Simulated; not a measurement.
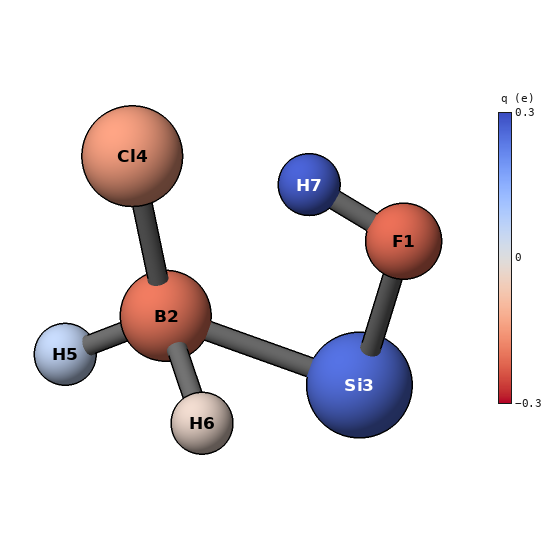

Atoms are coloured by their Mulliken charges. The computed structure is the end point of a PBE-D4/def2-SVP optimisation. No frequency run is at hand to confirm it as a minimum. Level of theory: RKS PBE-D4/def2-SVP.

Q: Which atom carries the highest charge (most positive or least negative)?

A: H7 (0.27 e).

Q: And the lowest?

A: F1 (−0.21 e).

Give the Mulliken charges atom by atom.

| atom | value (e) |
| --- | --- |
| F1 | −0.21 |
| B2 | −0.19 |
| Si3 | 0.25 |
| Cl4 | −0.14 |
| H5 | 0.06 |
| H6 | −0.03 |
| H7 | 0.27 |

Mulliken values depend strongly on the basis set and can even reverse the polarity of a bond.

Time and hardware: the run behind this (7 atoms in its input) took 40 s on 2 threads of Arm Neoverse V2. The host was shared, so the time is rough. The program was a development build.
